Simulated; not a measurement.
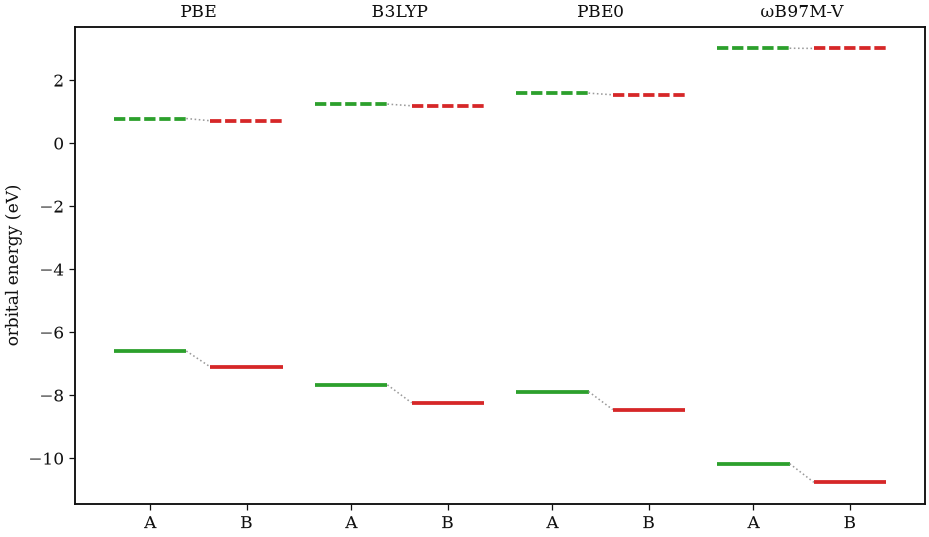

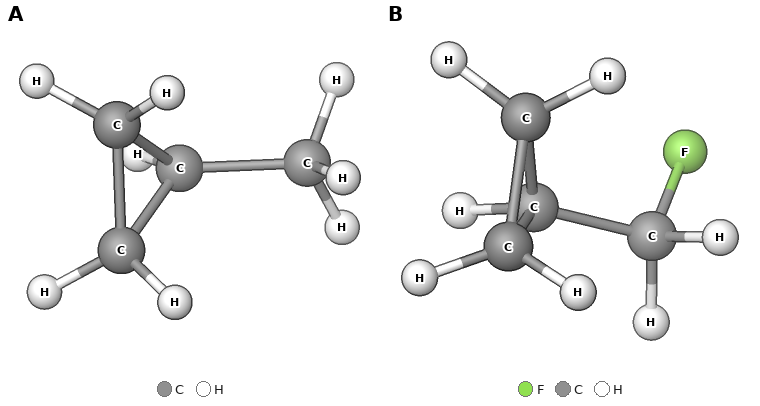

One change: A, C₄H₈ (SMILES CC1CC1), becomes B, C₄H₇F (SMILES FCC1CC1). H on C is replaced by F. HOMO (solid) and LUMO (dashed) computed in def2-TZVPP at PBE0-D4/def2-TZVP geometries, both minima by their frequencies, gas phase. Empty levels above zero depend strongly on the basis.

What does the change do to HOMO and LUMO?

Answer. PBE: the HOMO falls by 0.51 eV, the LUMO falls by 0.07 eV, and the separation goes from 7.38 to 7.82 eV. B3LYP: the HOMO falls by 0.57 eV, the LUMO falls by 0.05 eV, and the separation goes from 8.91 to 9.43 eV. PBE0: the HOMO falls by 0.57 eV, the LUMO falls by 0.05 eV, and the separation goes from 9.47 to 9.99 eV. ωB97M-V: the HOMO falls by 0.59 eV, the LUMO hardly moves, and the separation goes from 13.19 to 13.77 eV.

Do the functionals agree on the effect?

Answer. They agree on the direction for both levels; the HOMO shift lies between −0.59 and −0.51 eV and the LUMO shift between −0.07 and −0.01 eV, while the separations themselves differ by up to 6.0 eV between functionals.

Note: one conformer of each flexible molecule.
